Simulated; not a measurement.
**Run report: MnO, single-point calculation**

The run: single-point calculation of MnO (4 atoms in the cell). Method and program: DFT PBE+U, scalar-relativistic, plane waves, PAW, Ueff = 3.9 eV on Mn d, spin-polarised.

Figures and captions count atoms from 1; the log counts them from 0 in places.

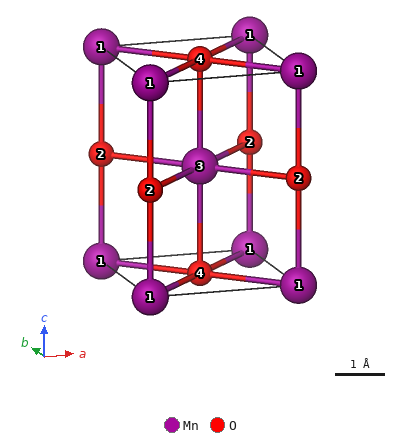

Fig. 1: The structure (ball-and-stick view of the cell of the calculation, seen slightly off an axis; atoms are numbered from 1 in the order of the input). Near neighbours in the crystal (not all of them lie inside the picture): Mn has 6 O at 2.27 Å; O has 6 Mn at 2.27 Å.

## Key numbers

```json
{"quantity": "outcome", "value": "converged"}
{"quantity": "space group (tolerance 0.01 Å)", "value": "Fm-3m (225)"}
{"quantity": "electrons treated", "value": "42"}
{"quantity": "free energy", "value": "−8931.2261 eV"}
{"quantity": "Fermi energy", "value": "11.947 eV"}
{"quantity": "gap on the k-point mesh", "value": "0.56 eV"}
{"quantity": "net moment of the cell", "value": "0.00 μB"}
{"quantity": "integrated absolute moment", "value": "9.70 μB"}
{"quantity": "pressure", "value": "−1.19 GPa"}
{"quantity": "largest force (length of the vector)", "value": "under 0.001 eV/Å"}
{"quantity": "hardware", "value": "2 threads of Intel Xeon (Granite Rapids), 64 GiB of memory available, shared host"}
{"quantity": "wall time", "value": "6 s (CPU time 11 s)"}
{"quantity": "peak memory", "value": "0.72 GiB"}
```

## Notes

The program warns: the state was not tested for a lower one.

## Input file
```yaml
crystal:
  lattice:
    - [1.6028713227, 0.9254181914, 2.6162228922]
    - [-1.6028713227, 2.7762545689, -1.9e-09]
    - [-3.2057426453, -1.8508363775, 2.616222894]
  atoms:
    - { symbol: Mn, position: [1.0, 0.0, 0.0], spin: 5.0 }
    - { symbol: O, position: [1.0, 0.0, 0.5] }
    - { symbol: Mn, position: [1.5, 0.5, 0.5], spin: -5.0 }
    - { symbol: O, position: [1.5, 0.5, 1.0] }
basis:
  ecutwfc: 420
  ecutrho_ratio: 4
kpoints:
  mp_grid: { grid: [8, 8, 6] }
hamiltonian:
  xc: pbe
  hubbard: { sites: [{ species: Mn, l: d, u_eff: 3.9 }] }
scf:
  occupations: { method: gaussian, width: 0.05 }
  lower_state_search: "off"
output:
  forces: true
  stress: true
  eigenvalues: true
  populations: true
  hubbard: { sites: [{ species: Mn, l: d }] }
magnetization:
  spin_polarized: true
checkpoint:
  read: start.run
  write: ck
  compress: false
  write_wavefunctions: false
  write_every: 100000
```

Launch command:
```bash
dft run input.yaml --threads 2 --pin off --max-ram 5120MiB --backend cpu --events-out ev --progress --plain --runs-dir out
```

## Log
```
Mn: projections on atomic orbitals take those of the free atom [Ne] 3s2 3p6 3d5 4s2, of charge +0.00 (hamiltonian.pseudopotentials.projection_atoms); the dataset's partial waves leave at most 9.0e-7 of an orbital's norm unspanned inside its sphere
O: projections on atomic orbitals take those of the free atom [He] 2s2 2p4, of charge +0.00 (hamiltonian.pseudopotentials.projection_atoms); the dataset's partial waves leave at most 1.9e-8 of an orbital's norm unspanned inside its sphere
Engine: dft, x86_64-unknown-linux-gnu
Pseudopotentials: kind: paw
Pseudopotential: Mn, paw, valence charge 15, recommended cutoff 420 eV (normal), Mn.paw
Pseudopotential: O, paw, valence charge 6, recommended cutoff 420 eV (normal), O.paw
Functional definition: PBE
  parameter kappa = 0.804
  parameter beta = 0.06672455060314922
  exchange = pbe_x(kappa = kappa, mu = beta*pi^2/3)
  correlation = pbe_c(beta = beta)
Crystal: 4 atoms, lattice volume = 46.569 Å³
Basis set: ecut = 420 eV, 919 PW (Γ), exchange–correlation on 48×48×64 points (8 copies of the dense FFT grid, shifted against one another)
Bands: 32, of which v1, the nominal top of the filled ones, is band 21 counted from 1 (20 counted from 0)
Symmetry: 4 space group operations
Space group: P2/m (ITA 10), of the structure as read, at distance tolerance 3.6e-5 Å
Magnetic group: BNS 10.49 (UNI 56), of the structure as read, at distance tolerance 3.6e-5 Å
k-points: 130 of 384
Non-local potential: Mn, projectors of the file, l = 0: 3, l = 1: 2, l = 2: 3, l = 3: 1
Non-local potential: O, projectors of the file, l = 0: 2, l = 1: 2, l = 2: 1
PAW form: soft (Blöchl's): semilocal exchange-correlation on the pseudo side does not see the compensation charge
PAW one-centre angular grid: Mn, 590 points (default); XC on 64 Gauss nodes
PAW one-centre angular grid: O, 110 points (default); XC on 64 Gauss nodes
Initial density: read from a saved state, or passed on in memory by an earlier SCF of this step, an earlier step, the calling program or the single point that the run made first
Stability of the state it starts from, as read at its close in the collinear treatment: not read negative (Ritz values of 1 − χ₀K, real part plus size of imaginary part, from 0.93 to 1.0, by its mixing steps under the symmetry group of the SCF that read it); its run was given moments
Starting moments: Σ|m| = 10 μB on 2 of 4 sites; this step starts from the density that it was given
Initial wavefunctions: pseudopotential atomic-orbital guess
Functional: x = pbe(κ = 0.804, μ = 0.2195149727645171), c = pbe(β = 0.06672455060314922)
the translation (0.5, 0.5, 0.5) carries every atom to within crystal.symmetry.tolerance of an atom of its element with the starting moment reversed, but both spin channels are solved: the run starts from a saved state that isn't shown to keep it, or this solve from the single point that its walk made first
iter 1 solved again at ethr=2.49e-7 eV; its pass at ethr=3.10e-3 eV (dr2=1.05e-4 eV) is discarded
SCF iter   1: F=—  HF=-8931.226087 eV  |F-HF|=—  |Δ(HF+E_count)|=         —  Δρ=3.15e-4 (↑3.15e-4 ↓3.15e-4)  dr2=1.21e-4  dr2_m=1.24e-5  M=0.000 μB ∫|m|=9.704 μB  β_m=0.30  ethr=2.49e-7  ⟨swp⟩=2.0  Hψ=47800  notcnv=0
preconditioner: auto → none  [insulator: Δε(μ)=0.555 eV  Ē_g=12.883 eV  σ=0.050 eV  W_gap=1.00  n_scr=14 (ndim 8)  ℏωp=27.7 eV  f_vac=0.000  D(μ)=0.00/eV (n_scr^D=0)  ε∞_Penn≈5.6]
SCF iter   2: F=—  HF=-8931.226068 eV  |F-HF|=—  |Δ(HF+E_count)|=   1.88e-5  Δρ=1.77e-4 (↑1.77e-4 ↓1.77e-4)  dr2=9.12e-6  dr2_m=7.69e-6  M=0.000 μB ∫|m|=9.704 μB  β_m=0.32  ethr=2.49e-7  ⟨swp⟩=2.0  Hψ=11399  notcnv=0
SCF iter   3: F=—  HF=-8931.226063 eV  |F-HF|=—  |Δ(HF+E_count)|=   4.94e-6  Δρ=1.19e-4 (↑1.19e-4 ↓1.19e-4)  dr2=2.88e-6  dr2_m=4.16e-6  M=0.000 μB ∫|m|=9.704 μB  β_m=0.57  ethr=2.17e-8  ⟨swp⟩=2.3  Hψ=11509  notcnv=0
SCF iter   4: F=—  HF=-8931.226066 eV  |F-HF|=—  |Δ(HF+E_count)|=   2.96e-6  Δρ=3.74e-5 (↑3.74e-5 ↓3.73e-5)  dr2=3.98e-7  dr2_m=4.56e-7  M=0.000 μB ∫|m|=9.704 μB  β_m=0.56  ethr=6.85e-9  ⟨swp⟩=2.0  Hψ=11210  notcnv=0
SCF iter   5: F=-8931.226067 eV  HF=-8931.226067 eV  |F-HF|=1.63e-8  |Δ(HF+E_count)|=   1.21e-7  Δρ=1.17e-5 (↑1.17e-5 ↓1.17e-5)  dr2=1.60e-8  dr2_m=4.57e-8  M=0.000 μB ∫|m|=9.704 μB  ethr=2.38e-10  ⟨swp⟩=5.0  Hψ=34170  notcnv=0
SCF 1 converged in 5 iterations: F = -8931.226067 eV  dr2 = 1.60e-8
  greatest PAW one-centre occupation: 1.004 electrons in one spin orbital (limit 2), on the Mn atom at site 2 (counted from 0), in its partial waves of l = 1
```

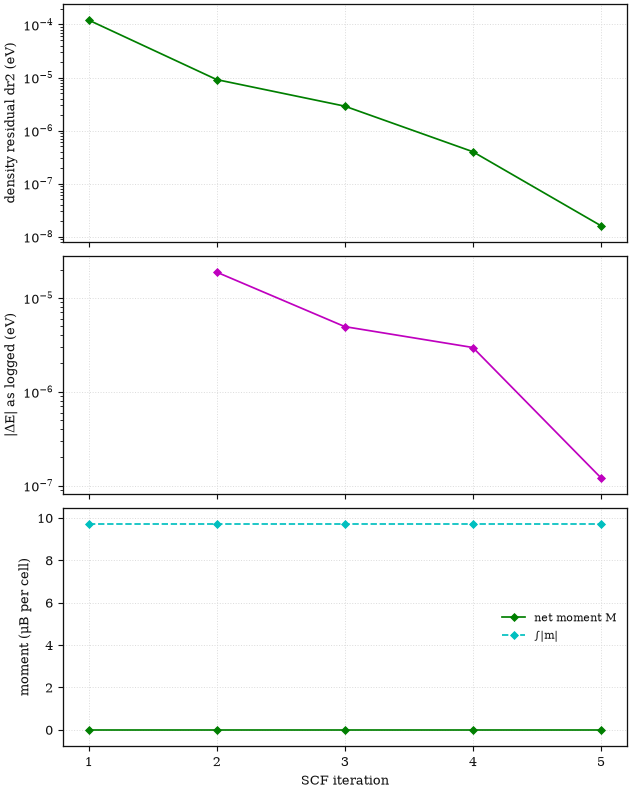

Fig. 2: Convergence of the self-consistent field: density residual dr2, size of the energy change and magnetic moment against the SCF iteration. The residual falls at every step. The net moment stays at 0.0 μB per cell.

```
SCF converged after 5 iterations
Magnetization: 0.0000 μB (21.0000 up, 21.0000 down)
Absolute magnetization: 9.7041 μB (∫|ρ↑−ρ↓|, with the PAW one-centre terms)
Spin contamination: 4.9839 ħ² per cell (⟨S²⟩ above its minimum at these occupations)
Per-site moments (μB) at R_I (Å): [(4.313427879659615, 0.9349065532556339), (-0.05213118992631721, 0.9349065532556339), (-4.313427881199247, 0.9349065532556339), (0.05213119411804798, 0.9349065532556339)]
Free energy (F): -8931.226067 eV
Harris-Foulkes:  -8931.226067 eV  (|F-HF|=1.63e-8)
Internal energy: -8931.226067 eV  (E = F + TS)
E sigma→0 (E₀):  -8931.226067 eV
Fermi energy:    11.946804 eV
--- Per-component energies (eV) ---
  E_band       = -553.658375
  E_kinetic    = 943.304667
  E_local      = -4591.445623  (includes V_loc(G=0)·N_el)
  E_nonlocal   = 605.876674
  E_hartree    = 1834.493490
  E_xc         = -368.098084
  E_vxc        = -470.078773  (∫ρ·V_xc dr)
  E_hubbard    = 1.006152  (on-site DFT+U / exact-exchange correction)
  E_vhub       = -18.403025  (the Hubbard potential's part of the band-sum identity)
  E_paw        = -2931.843462  (= ΣΔE_a)
  E_vpaw       = -691.900857  (= ΣTr[D̂ρ^β])
  E_aug_tail   = 0.004805  (compensation charges beyond the density's cutoff)
  E_ewald      = -4424.524685
  E_smearing   = -0.000000  (= −TS)
  E_closure    = 0.000000  (closes the sum)
  Σ components = -8931.226067   (vs F -8931.226067, Δ=0.00e0)
--- Forces (eV/Å), atoms counted from 1 ---
  atom   1  Mn     0.00000000    -0.00000000     0.00000000
  atom   2  O      0.00000000     0.00000000    -0.00000000
  atom   3  Mn    -0.00000000     0.00000000     0.00000000
  atom   4  O      0.00000000     0.00000000     0.00000000
  max |Σ_I F_I| component: 3.79e-29 eV/Å
--- Stress (GPa, compression-positive) ---
       -1.299206      -0.144462       0.208201
       -0.144462      -1.132396       0.120205
        0.208201       0.120205      -1.148343
  P = ⅓ Tr σ = -1.1933 GPa (-11.933 kbar)
--- Band table (eV; the first three rows and the last of 260) ---
  k-point 0 ↑: bands = ["-69.6145", "-64.5640", "-38.3742", "-38.3566", "-38.3564", "-33.4224", "-33.3981", "-33.3979", "-6.9340", "-6.1004", "6.2693", "6.5342", "7.4658", "7.4663", "7.6532", "7.8820", "8.3692", "8.3722", "9.3710", "9.3732", "9.3755", "12.2238", "14.2662", "15.6284", "15.6360", "15.7671", "15.7677", "18.1269", "20.4868", "23.2729", "26.0275", "26.0338"]
  k-point 1 ↑: bands = ["-69.6145", "-64.5639", "-38.3743", "-38.3566", "-38.3564", "-33.4226", "-33.3982", "-33.3980", "-6.8658", "-6.1343", "6.0380", "6.5395", "7.3393", "7.3400", "7.6541", "7.6907", "8.4924", "8.4951", "9.2674", "9.3918", "9.3938", "12.9090", "14.2516", "15.6334", "15.6917", "15.8188", "15.8194", "18.0933", "20.7951", "23.2978", "25.8736", "25.9771"]
  k-point 2 ↑: bands = ["-69.6147", "-64.5638", "-38.3744", "-38.3565", "-38.3563", "-33.4231", "-33.3982", "-33.3980", "-6.6921", "-6.2386", "5.6655", "6.5502", "7.1509", "7.1519", "7.2041", "7.6558", "8.6569", "8.6595", "9.3162", "9.4471", "9.4488", "14.1864", "14.2223", "15.6282", "15.7419", "15.9235", "15.9241", "17.8558", "21.9375", "23.3619", "25.1285", "25.9143"]
  k-point 129 ↓: bands = ["-69.6114", "-64.5601", "-38.3782", "-38.3779", "-38.3702", "-33.4263", "-33.4260", "-33.4189", "-6.1742", "-5.8518", "5.9035", "5.9772", "5.9780", "6.9704", "6.9706", "7.7341", "8.0021", "8.2186", "8.7146", "8.7148", "10.1525", "15.3308", "15.3314", "15.9418", "16.5200", "16.5841", "18.9483", "20.8523", "21.0267", "21.0321", "21.1559", "21.1597"]
Occupation matrices written to [file]
--- Löwdin populations: 4 sites ---
  site symbol       q [e]    m [muB]
     0     Mn     13.7413     4.7606
     1      O      7.1265    -0.0656
     2     Mn     13.7413    -4.7606
     3      O      7.1265     0.0656
  spilling = 0.006297 (of n_electrons = 42.000000)
--- Occupation matrices: 2 shells (run DFT+U table (all-electron-ortho-atomic); ε = 3.55e-3) ---
  Mn0 d_3D: site group D3d (-3m); on the run's cell C2h (2/m)
  Mn0 d_3D up     Tr n = 4.9801  λ = 0.994 0.995 0.996 0.996 0.999  [5× z2 0.20 (T2g 0.60) Eg(0.80)/Ag(0.60)]
  Mn0 d_3D dn     Tr n = 0.2546  λ = 0.027 0.030 0.030 0.082 0.084  [3× z2 0.33 (T2g 1.00) Eg(0.67)/Ag(0.67) | 2× xz 0.33 (Eg 1.00) Eg(1.00)/Ag(0.50)]
  Mn2 d_3D: site group D3d (-3m); on the run's cell C2h (2/m)
  Mn2 d_3D up     Tr n = 0.2546  λ = 0.027 0.030 0.030 0.082 0.084  [3× z2 0.33 (T2g 1.00) Eg(0.67)/Ag(0.67) | 2× xz 0.33 (Eg 1.00) Eg(1.00)/Ag(0.50)]
  Mn2 d_3D dn     Tr n = 4.9801  λ = 0.994 0.995 0.996 0.996 0.999  [5× z2 0.20 (T2g 0.60) Eg(0.80)/Ag(0.60)]
  Tr n, λ and their labels are of the run-group-symmetrised matrices; stabiliser: 8 of 16 elements of G0×{1,Θ} (closed), max defect 5.1e-9 at τ = 7.5e-4
```

## File populations.tsv
```
# site	symbol	l	j	q_up	q_dn
# orbitals = lowdin
# n_electrons = 42.000000
# spilling = 0.006297
# projection_atom_Mn: [Ne] 3s2 3p6 3d5 4s2
# projection_atom_O: [He] 2s2 2p4
0	Mn	0_3S	-	0.999734	0.999784
0	Mn	0_4S	-	0.270776	0.216713
0	Mn	1_3P	-	2.998927	2.998604
0	Mn	2_3D	-	4.981524	0.275214
1	O	0_2S	-	0.925701	0.937607
1	O	1_2P	-	2.604724	2.658458
2	Mn	0_3S	-	0.999784	0.999734
2	Mn	0_4S	-	0.216713	0.270776
2	Mn	1_3P	-	2.998604	2.998927
2	Mn	2_3D	-	0.275214	4.981524
3	O	0_2S	-	0.937607	0.925701
3	O	1_2P	-	2.658458	2.604724
```

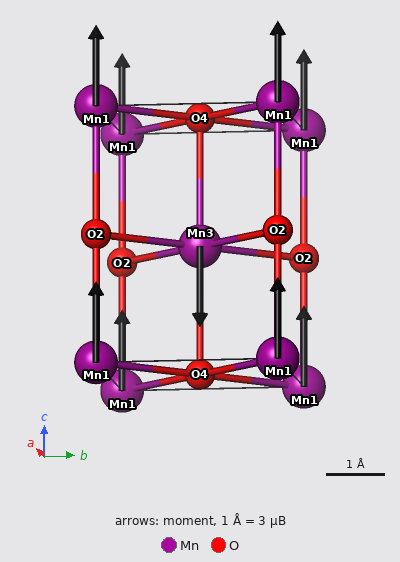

Fig. 3: Magnetic moments of the sites as black arrows (ball-and-stick view of the cell of the calculation, seen at an oblique angle; atoms are numbered from 1 in the order of the input); small moments hardly show. The run is collinear, so the axis drawn is arbitrary. Site moments: Mn3 (−4.31 μB); Mn1 (4.31 μB); O4 (0.05 μB); O2 (−0.05 μB). They are counted near the atoms and needn't add up to the moment of the cell.

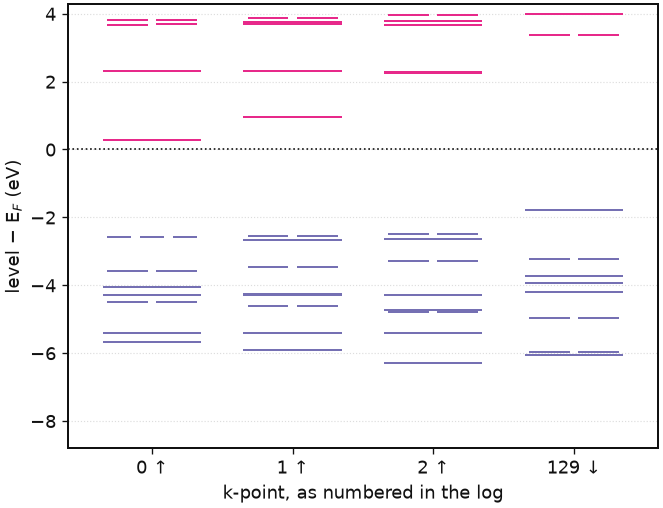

Fig. 4: Kohn–Sham levels near the Fermi level (dotted) at the few k-points that the log prints; levels within 0.02 eV of each other stand side by side. Among these points the highest filled and lowest empty levels are 2.07 eV apart; the gap on the full mesh, 0.56 eV, has an edge at a point that isn't printed.
